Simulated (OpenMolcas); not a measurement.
# ACPF/6-31+G(d) (spherical functions) run of AlNH4 (SMILES [H][Al]([H])[NH2])

Aim: the energy change on altering one bond length of AlNH4 at ACPF/6-31+G* (spherical functions), from 2 runs. 

Program for the calculation: OpenMolcas 26.06.

7 further runs of the same task are left out: 1 that didn't finish, 6 set aside as unsound or not needed.

### 1 The system as given

The species is AlNH4 (6 atoms), meant as a singlet with charge 0. SMILES: `[H][Al]([H])[NH2]`. Geometry: a GFN2-xTB relaxation, a rough one for these elements and not checked as a minimum.

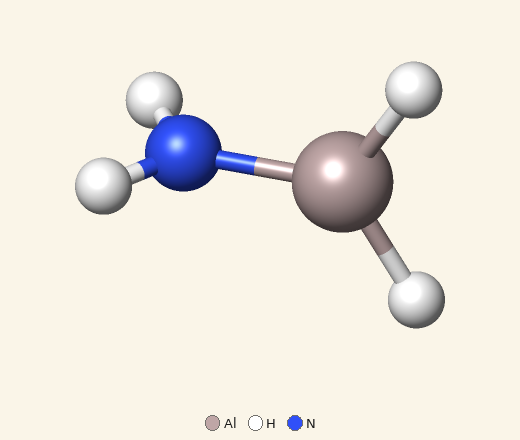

The structure, seen from a chosen angle (aluminium light grey, hydrogen white, nitrogen blue).

### 2 A single-point energy at ACPF/6-31+G(d) (spherical functions)

coord.xyz reads:

```xyz
6

Al     0.411220     0.709780     0.004090
H      1.951140     0.754090     0.040220
H     -0.317540     2.068550    -0.020570
N     -0.477760    -0.827010    -0.006690
H     -0.803830    -1.337930    -0.819770
H     -0.763230    -1.367490     0.802720
```

job.inp reads:

```
&GATEWAY
 BasLib=$CurrDir
 Coord=coord.xyz
 Basis=6-31pGs
 Group=NoSym

&SEWARD

&SCF
 PrOrbitals=1

&MOTRA
 Frozen=6

&GUGA
 Electrons=12
 Spin=1
 Inactive=6
 Active=0
 CIAll=1

&CPF
 ACPF
```

The basis set 6-31+G* is read from a file made from the Basis Set Exchange's data (not shown).

The run is started by

```
$ export MOLCAS_MEM=1860
$ pymolcas job.inp > job.log
```

Output, cut to the lines that bear on the results:

```text
--- Start Module: gateway ---
[...]
--- Stop Module: gateway /rc=_RC_ALL_IS_WELL_ ---
[...]
      Basis functions           48
[...]
       Convergence after  10 Iterations
[...]
::    Total SCF energy                               -298.6810777260
[...]
      Total spin, S                                     0.0000000000
[...]
      *** WARNING: Default frozen orbitals is overwritten by user input.
      *** Default values:   3
[...]
--- Start Module: guga ---
[...]
--- Stop Module: guga /rc=_RC_ALL_IS_WELL_ ---
--- Start Module: cpf ---
[...]
      Active orbitals                            0       0
[...]
      Spin quantum number                      0.0
[...]
     FINAL ACPF ENERGY        -298.92488074
     FINAL CORRELATION ENERGY   -0.24380302  REFERENCE ENERGY    -298.68107773
[...]
      Title:  ACPF natural orbitals
[...]
      Total electronic charge=   24.000000
      Total            charge=    0.000000
[...]
      Dipole Moment (debye):
      Origin of the operator (angstrom)=    0.0993    0.1708    0.0004
                   X= -5.6710E-01               Y= -9.7395E-01               Z= -5.5232E-03           Total=  1.1270E+00
      Quadrupole Moment (debye*angstrom):
[...]
--- Stop Module: cpf /rc=_RC_ALL_IS_WELL_ ---
[...]
```

Wall time 2.6 s (1 thread of Intel Xeon Platinum 8375C at 2.90GHz (Ice Lake), shared host); peak memory 0.38 GiB.

### 3 The distorted shape, same level

coord.xyz reads:

```xyz
6

Al     0.553951     0.980012    -0.400604
H      2.093871     1.024322    -0.364474
H     -0.174809     2.338782    -0.425264
N     -0.335029    -0.556778    -0.411384
H     -0.661099    -1.067698    -1.224464
H     -0.763230    -1.367490     0.802720
```

job.input reads:

```
* AlH4N ACPF
&GATEWAY
BasLib=$CurrDir
Coord=coord.xyz
Basis=6-31pGs
Group=NoSym
&SEWARD
&SCF
PrOrbitals=1
&MOTRA
Frozen=6
&GUGA
Electrons=12
Spin=1
Inactive=6
Active=0
CIAll=1
&CPF
ACPF
```

The basis set 6-31+G* is read from a file made from the Basis Set Exchange's data (not shown).

The run is started by

```
$ export MOLCAS_MEM=1860
$ pymolcas job.input > job.log
```

Output, cut to the lines that bear on the results:

```text
--- Start Module: gateway ---
[...]
--- Stop Module: gateway /rc=_RC_ALL_IS_WELL_ ---
[...]
      Basis functions           48
[...]
       Convergence after  10 Iterations
[...]
::    Total SCF energy                               -298.5814278593
[...]
      Total spin, S                                     0.0000000000
[...]
      *** WARNING: Default frozen orbitals is overwritten by user input.
      *** Default values:   3
[...]
--- Start Module: guga ---
[...]
--- Stop Module: guga /rc=_RC_ALL_IS_WELL_ ---
--- Start Module: cpf ---
[...]
      Active orbitals                            0       0
[...]
      Spin quantum number                      0.0
[...]
     FINAL ACPF ENERGY        -298.84416117
     FINAL CORRELATION ENERGY   -0.26273331  REFERENCE ENERGY    -298.58142786
[...]
      Title:  ACPF natural orbitals
[...]
      Total electronic charge=   24.000000
      Total            charge=    0.000000
[...]
      Dipole Moment (debye):
      Origin of the operator (angstrom)=    0.2389    0.4350   -0.3952
                   X= -5.5457E-01               Y= -9.3777E-01               Z= -2.2471E-02           Total=  1.0897E+00
      Quadrupole Moment (debye*angstrom):
[...]
--- Stop Module: cpf /rc=_RC_ALL_IS_WELL_ ---
[...]
```

Wall time 2.8 s (1 thread of Intel Xeon Platinum 8375C at 2.90GHz (Ice Lake), shared host); peak memory 0.38 GiB.

### 4 What came out

At ACPF/6-31+G* (spherical functions), 6 core orbitals frozen:

```
                                                         quantity          value
                                        first shape: total energy  -298.92488 Eh
                  first shape: dipole moment (mean-field density)         1.15 D
                 first shape: HOMO energy (Hartree–Fock orbitals)      -10.16 eV
                 first shape: LUMO energy (Hartree–Fock orbitals)        0.96 eV
               first shape: HOMO–LUMO gap (Hartree–Fock orbitals)       11.12 eV
         first shape: correlation energy (6 core orbitals frozen)     -243.8 mEh
                                    distorted shape: total energy  -298.84416 Eh
              distorted shape: dipole moment (mean-field density)         1.15 D
             distorted shape: HOMO energy (Hartree–Fock orbitals)      -10.21 eV
             distorted shape: LUMO energy (Hartree–Fock orbitals)        0.88 eV
           distorted shape: HOMO–LUMO gap (Hartree–Fock orbitals)       11.09 eV
     distorted shape: correlation energy (6 core orbitals frozen)     -262.7 mEh
energy change with the N4–H6 bond stretched from 1.014 to 1.521 Å       2.196 eV
```

In words: With the N4–H6 bond stretched from 1.014 to 1.521 Å the energy rises by 2.20 eV (212 kJ/mol). The first shape isn't relaxed at this level, so the change isn't measured from a minimum.
